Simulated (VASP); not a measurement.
# A vacancy on the Al site in Al, part 2 of 3

How easily does a vacancy on the Al site form in Al? The host is relaxed first, then a supercell is run with and without the defect.

VASP 6.6.1; PBEsol; plane waves and PAW (Al).

So far. Step 2 (Relaxing the host crystal): The run ended after 2 ionic steps, 0.003 eV below its first step, once forces and stress met EDIFFG = -0.02.

## (3) The perfect supercell

System of this step: Al. The cell holds 64 atoms: 64 Al. Cell: a = 11.352 Å, b = 11.352 Å, c = 11.352 Å, α = 60.0°, β = 60.0°, γ = 60.0°. It derives from Al.

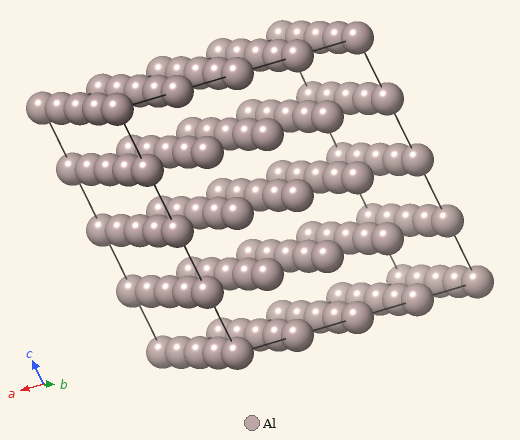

The cell of this step (aluminium light grey). Some periodic images of atoms are drawn too.

The same cell, mesh and cutoff without the defect give the energy to subtract and, in a gapped host, the band edges to count from, so that most errors cancel.

Input file INCAR:

```
SYSTEM = Al
PREC = Normal
ENCUT = 300
EDIFF = 1E-05
NELM = 120
ISMEAR = 1
SIGMA = 0.2
LREAL = Auto
ALGO = Fast
GGA = PS
NBANDS = 144
LORBIT = 11
LWAVE = .FALSE.
LCHARG = .FALSE.
KPAR = 4
NCORE = 2
```

Input file POSCAR:

```
Al
1.0
    0.0000000000      8.0270485368      8.0270485368
    8.0270485368      0.0000000000      8.0270485368
    8.0270485368      8.0270485368      0.0000000000
Al
64
Direct
    0.0000000000      0.0000000000      0.0000000000
    0.0000000000      0.0000000000      0.2500000000
    0.0000000000      0.0000000000      0.5000000000
    0.0000000000      0.0000000000      0.7500000000
    0.0000000000      0.2500000000      0.0000000000
    0.0000000000      0.2500000000      0.2500000000
    0.0000000000      0.2500000000      0.5000000000
    0.0000000000      0.2500000000      0.7500000000
    0.0000000000      0.5000000000      0.0000000000
    0.0000000000      0.5000000000      0.2500000000
    0.0000000000      0.5000000000      0.5000000000
    0.0000000000      0.5000000000      0.7500000000
    0.0000000000      0.7500000000      0.0000000000
    0.0000000000      0.7500000000      0.2500000000
    0.0000000000      0.7500000000      0.5000000000
    0.0000000000      0.7500000000      0.7500000000
    0.2500000000      0.0000000000      0.0000000000
    0.2500000000      0.0000000000      0.2500000000
    0.2500000000      0.0000000000      0.5000000000
    0.2500000000      0.0000000000      0.7500000000
    0.2500000000      0.2500000000      0.0000000000
    0.2500000000      0.2500000000      0.2500000000
    0.2500000000      0.2500000000      0.5000000000
    0.2500000000      0.2500000000      0.7500000000
    0.2500000000      0.5000000000      0.0000000000
    0.2500000000      0.5000000000      0.2500000000
    0.2500000000      0.5000000000      0.5000000000
    0.2500000000      0.5000000000      0.7500000000
    0.2500000000      0.7500000000      0.0000000000
    0.2500000000      0.7500000000      0.2500000000
    0.2500000000      0.7500000000      0.5000000000
    0.2500000000      0.7500000000      0.7500000000
    0.5000000000      0.0000000000      0.0000000000
    0.5000000000      0.0000000000      0.2500000000
    0.5000000000      0.0000000000      0.5000000000
    0.5000000000      0.0000000000      0.7500000000
    0.5000000000      0.2500000000      0.0000000000
    0.5000000000      0.2500000000      0.2500000000
    0.5000000000      0.2500000000      0.5000000000
    0.5000000000      0.2500000000      0.7500000000
    0.5000000000      0.5000000000      0.0000000000
    0.5000000000      0.5000000000      0.2500000000
    0.5000000000      0.5000000000      0.5000000000
    0.5000000000      0.5000000000      0.7500000000
    0.5000000000      0.7500000000      0.0000000000
    0.5000000000      0.7500000000      0.2500000000
    0.5000000000      0.7500000000      0.5000000000
    0.5000000000      0.7500000000      0.7500000000
    0.7500000000      0.0000000000      0.0000000000
    0.7500000000      0.0000000000      0.2500000000
    0.7500000000      0.0000000000      0.5000000000
    0.7500000000      0.0000000000      0.7500000000
    0.7500000000      0.2500000000      0.0000000000
    0.7500000000      0.2500000000      0.2500000000
    0.7500000000      0.2500000000      0.5000000000
    0.7500000000      0.2500000000      0.7500000000
    0.7500000000      0.5000000000      0.0000000000
    0.7500000000      0.5000000000      0.2500000000
    0.7500000000      0.5000000000      0.5000000000
    0.7500000000      0.5000000000      0.7500000000
    0.7500000000      0.7500000000      0.0000000000
    0.7500000000      0.7500000000      0.2500000000
    0.7500000000      0.7500000000      0.5000000000
    0.7500000000      0.7500000000      0.7500000000
```

Input file KPOINTS:

```
Automatic mesh
0
Gamma
4 4 4
0 0 0
```

Potentials, in the order of the species: Al (PBE family, release 64).

On the command line:

```console
$ mpirun -np 8 vasp_std
```

What it wrote:

```text
[banner, memory and clock lines left out]
running    8 mpi-ranks, on    1 nodes
 distrk:  each k-point on    2 cores,    4 groups
 distr:  one band on    2 cores,    1 groups

 POSCAR found type information on POSCAR Al
 POSCAR found :  1 types and      64 ions
 [... a notice as in an earlier step ...]

 LDA part: xc-table for (Slater+PW92), standard interpolation
 POSCAR, INCAR and KPOINTS ok, starting setup
 FFT: planning ... GRIDC
 FFT: planning ... GRID_SOFT
 FFT: planning ... GRID
 WAVECAR not read
 entering main loop
       N       E                     dE             d eps       ncg     rms          rms(c)
DAV:   1     0.116451457064E+03    0.11645E+03   -0.46987E+04  2304   0.688E+02
DAV:   2    -0.243616125497E+03   -0.36007E+03   -0.33497E+03  2736   0.115E+02
DAV:   3    -0.263554695182E+03   -0.19939E+02   -0.19091E+02  2792   0.225E+01
DAV:   4    -0.263860203484E+03   -0.30551E+00   -0.30269E+00  2696   0.295E+00
DAV:   5    -0.263863877159E+03   -0.36737E-02   -0.36660E-02  2656   0.336E-01    0.121E+01
RMM:   6    -0.262763145111E+03    0.11007E+01   -0.11922E-01  2330   0.636E-01    0.695E+00
RMM:   7    -0.262022998116E+03    0.74015E+00   -0.29610E-01  2420   0.970E-01    0.852E-01
RMM:   8    -0.262015626977E+03    0.73711E-02   -0.19433E-02  2522   0.301E-01    0.105E-01
RMM:   9    -0.262015884340E+03   -0.25736E-03   -0.29195E-03  2657   0.141E-01    0.165E-01
RMM:  10    -0.262015951995E+03   -0.67655E-04   -0.31610E-04  2705   0.389E-02    0.634E-01
RMM:  11    -0.262015854095E+03    0.97899E-04   -0.74921E-05  2612   0.175E-02    0.253E-01
RMM:  12    -0.262015839264E+03    0.14831E-04   -0.16197E-05  1767   0.100E-02    0.149E-01
RMM:  13    -0.262015828375E+03    0.10889E-04   -0.39203E-06  1409   0.462E-03    0.693E-02
RMM:  14    -0.262015825049E+03    0.33254E-05   -0.13470E-06  1299   0.313E-03
   1 F= -.26201583E+03 E0= -.26203241E+03  d E =0.497559E-01
```

It took 41 s on 8 MPI ranks of Intel Xeon Platinum 8488C (Sapphire Rapids), shared host; peak memory 2.8 GiB; 5.3 min of CPU time.

OUTCAR, selected parts (step 3):

```text
  LATTYP: Found a face centered cubic cell.
 ALAT       =    16.0540970736

The static configuration has the point symmetry O_h .

 Found      8 irreducible k-points:

   k-points           NKPTS =      8   k-points in BZ     NKDIM =      8   number of bands    NBANDS=    144

   dimension x,y,z NGX =    48 NGY =   48 NGZ =   48
   dimension x,y,z NGXF=    96 NGYF=   96 NGZF=   96

   ENCUT  =  300.0 eV  22.05 Ry    4.70 a.u.  16.03 16.03 16.03*2*pi/ulx,y,z

   NELECT =     192.0000    total number of electrons

 E-fermi :   8.2085

 k-point     1 :       0.0000    0.0000    0.0000
  band No.  band energies     occupation
    ...
     97       7.4026      2.00000
     98       7.4026      2.00000
     99       7.4026      2.00000
    100       7.4026      2.00000
    101       7.4026      2.00000
    102       8.2887      0.37748
    103       8.2887      0.37748
    104       8.2887      0.37748
    105       8.2887      0.37748
    106       8.2887      0.37748
    ...

 k-point     2 :       0.2500    0.0000    0.0000
  band No.  band energies     occupation
    ...
     94       7.7649      2.00744
     95       7.7649      2.00744
     96       7.9010      2.05195
     97       7.9011      2.05195
     98       7.9011      2.05195
     99       8.7786     -0.00042
    100       8.7786     -0.00042
    101       8.7786     -0.00042
    102       8.8276     -0.00011
    103       8.8276     -0.00011
    ...

  Total       -0.3077660     -0.3077660     -0.3077660      0.0000000      0.0000000     -0.0000000
  in kB       -0.4766873     -0.4766873     -0.4766873      0.0000000      0.0000000     -0.0000000
  external PRESSURE =      -0.4766873 kB  Pullay stress =       0.0000000 kB

  energy-cutoff  :      300.00
  volume of cell :     1034.42
      direct lattice vectors                 reciprocal lattice vectors
     0.000000000  8.027048537  8.027048537    -0.062289395  0.062289395  0.062289395
     8.027048537  0.000000000  8.027048537     0.062289395 -0.062289395  0.062289395
     8.027048537  8.027048537  0.000000000     0.062289395  0.062289395 -0.062289395

 POSITION                                       TOTAL-FORCE (eV/Angst)
 -----------------------------------------------------------------------------------
      0.00000      0.00000      0.00000        -0.000000      0.000000     -0.000000
      2.00676      2.00676      0.00000        -0.000000     -0.000000      0.000000
      4.01352      4.01352      0.00000        -0.000000     -0.000000      0.000000
      6.02029      6.02029      0.00000        -0.000000     -0.000000      0.000000
      2.00676      0.00000      2.00676        -0.000000      0.000000      0.000000
      4.01352      2.00676      2.00676         0.000000      0.000000      0.000000
      6.02029      4.01352      2.00676        -0.000000      0.000000      0.000000
      8.02705      6.02029      2.00676         0.000000     -0.000000      0.000000
      4.01352      0.00000      4.01352        -0.000000      0.000000     -0.000000
      6.02029      2.00676      4.01352         0.000000     -0.000000     -0.000000
      8.02705      4.01352      4.01352        -0.000000      0.000000      0.000000
     10.03381      6.02029      4.01352        -0.000000     -0.000000     -0.000000
      6.02029      0.00000      6.02029         0.000000     -0.000000     -0.000000
      8.02705      2.00676      6.02029        -0.000000     -0.000000     -0.000000
     10.03381      4.01352      6.02029        -0.000000      0.000000     -0.000000
     12.04057      6.02029      6.02029        -0.000000     -0.000000      0.000000
      0.00000      2.00676      2.00676         0.000000      0.000000      0.000000
      2.00676      4.01352      2.00676         0.000000      0.000000     -0.000000
      4.01352      6.02029      2.00676         0.000000      0.000000     -0.000000
      6.02029      8.02705      2.00676        -0.000000     -0.000000      0.000000
      2.00676      2.00676      4.01352         0.000000      0.000000     -0.000000
      4.01352      4.01352      4.01352        -0.000000      0.000000     -0.000000
      6.02029      6.02029      4.01352        -0.000000     -0.000000     -0.000000
      8.02705      8.02705      4.01352        -0.000000     -0.000000     -0.000000
      4.01352      2.00676      6.02029         0.000000     -0.000000      0.000000
      6.02029      4.01352      6.02029         0.000000     -0.000000     -0.000000
      8.02705      6.02029      6.02029        -0.000000     -0.000000     -0.000000
     10.03381      8.02705      6.02029         0.000000     -0.000000     -0.000000
      6.02029      2.00676      8.02705         0.000000     -0.000000      0.000000
      8.02705      4.01352      8.02705        -0.000000     -0.000000     -0.000000
     10.03381      6.02029      8.02705        -0.000000      0.000000      0.000000
     12.04057      8.02705      8.02705        -0.000000     -0.000000     -0.000000
      0.00000      4.01352      4.01352         0.000000      0.000000      0.000000
      2.00676      6.02029      4.01352         0.000000      0.000000     -0.000000
      4.01352      8.02705      4.01352         0.000000     -0.000000      0.000000
      6.02029     10.03381      4.01352        -0.000000      0.000000     -0.000000
      2.00676      4.01352      6.02029        -0.000000      0.000000      0.000000
      4.01352      6.02029      6.02029         0.000000      0.000000      0.000000
[...]
-----------------------------------------------------------------------------------
    total drift:                                0.000000     -0.000000     -0.000000

  FREE ENERGIE OF THE ION-ELECTRON SYSTEM (eV)
  ---------------------------------------------------
  free  energy   TOTEN  =      -262.0158250493 eV

  energy  without entropy=     -262.0655809683  energy(sigma->0) =     -262.03241036

 total charge
# of ion       s       p       d       tot
------------------------------------------
    1        0.430   0.352   0.000   0.781
    2        0.430   0.352   0.000   0.781
    3        0.430   0.352   0.000   0.781
    4        0.430   0.352   0.000   0.781
    5        0.430   0.352   0.000   0.781
    6        0.430   0.352   0.000   0.781
    7        0.430   0.352   0.000   0.781
    8        0.430   0.352   0.000   0.781
    9        0.430   0.352   0.000   0.781
   10        0.430   0.352   0.000   0.781
   11        0.430   0.352   0.000   0.781
   12        0.430   0.352   0.000   0.781
   13        0.430   0.352   0.000   0.781
   14        0.430   0.352   0.000   0.781
   15        0.430   0.352   0.000   0.781
   16        0.430   0.352   0.000   0.781
   17        0.430   0.352   0.000   0.781
   18        0.430   0.352   0.000   0.781
   19        0.430   0.352   0.000   0.781
   20        0.430   0.352   0.000   0.781
   21        0.430   0.352   0.000   0.781
   22        0.430   0.352   0.000   0.781
   23        0.430   0.352   0.000   0.781
   24        0.430   0.352   0.000   0.781
   25        0.430   0.352   0.000   0.781
   26        0.430   0.352   0.000   0.781
   27        0.430   0.352   0.000   0.781
   28        0.430   0.352   0.000   0.781
   29        0.430   0.352   0.000   0.781
   30        0.430   0.352   0.000   0.781
   31        0.430   0.352   0.000   0.781
   32        0.430   0.352   0.000   0.781
   33        0.430   0.352   0.000   0.781
   34        0.430   0.352   0.000   0.781
   35        0.430   0.352   0.000   0.781
   36        0.430   0.352   0.000   0.781
   37        0.430   0.352   0.000   0.781
[...]
--------------------------------------------------
tot         27.506  22.506   0.000  50.012

[... 1 part as in an earlier step ...]

[... 7 further parts left out ...]
```

Numbers from this step:

```
electrons               : 192
free energy (TOTEN)     : -262.0158 eV
energy at zero smearing : -262.0324 eV
Fermi energy            : 8.209 eV
```

The host is treated as a metal, as its relaxation found a gap under 0.3 eV or none, and only the neutral defect is run.

(Continued in part 3 of 3.)

[Lines on the potential files, build, host, timing and source positions are cut from VASP's logs without a mark.]

[Logs are printed without paths, hosts, clocks, repeated set-up lines and the standing remarks that a program may print on its own settings, such as how far it seeks lower states.]

[Hosts, paths, dates, database ids (printed as entryN), source tags and the programs' standing remarks are cut or masked in the printed files.]

[Runs that stopped without an error message from VASP are left out.]

[In band tables of VASP the shares of atoms and orbitals are scaled to a sum of 1 inside the atoms' spheres.]
